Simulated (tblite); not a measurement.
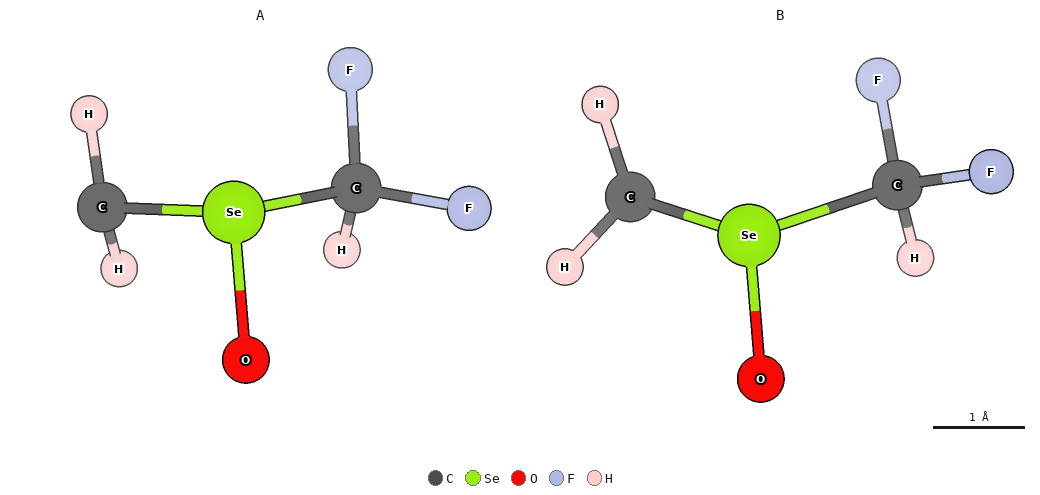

Two geometries of C₂H₃F₂OSe (multiplicity 2), drawn at one scale. One is the start of a relaxation, the other its converged end. Style: ball-and-stick. Shown from a free direction.

Computed with GFN2-xTB geometry optimisation, gas phase (tblite 0.8.0). 

### Which one is relaxed?

Structure B is the relaxed one. An H atom moves most after the best rigid fit: 0.93 Å. By element the largest moves are H 0.93 Å, F 0.48 Å, Se 0.39 Å, C 0.26 Å, O 0.26 Å. Some distances before and after: C–Se 1.955 → 2.078 Å, C–Se 1.947 → 1.843 Å, C–F 1.393 → 1.333 Å, O–Se 1.644 → 1.591 Å. Bond angles that change, for instance: C–Se–O 91.4° → 106.5°, O–Se–C 90.6° → 101.5°, H–C–H 109.7° → 117.9°. Among other motions, groups turn about C–Se by about 20°. The energy falls by 0.938 eV in 78 geometry steps. Cost: 0.27 s on 1 thread of Arm Neoverse V2 (shared host).
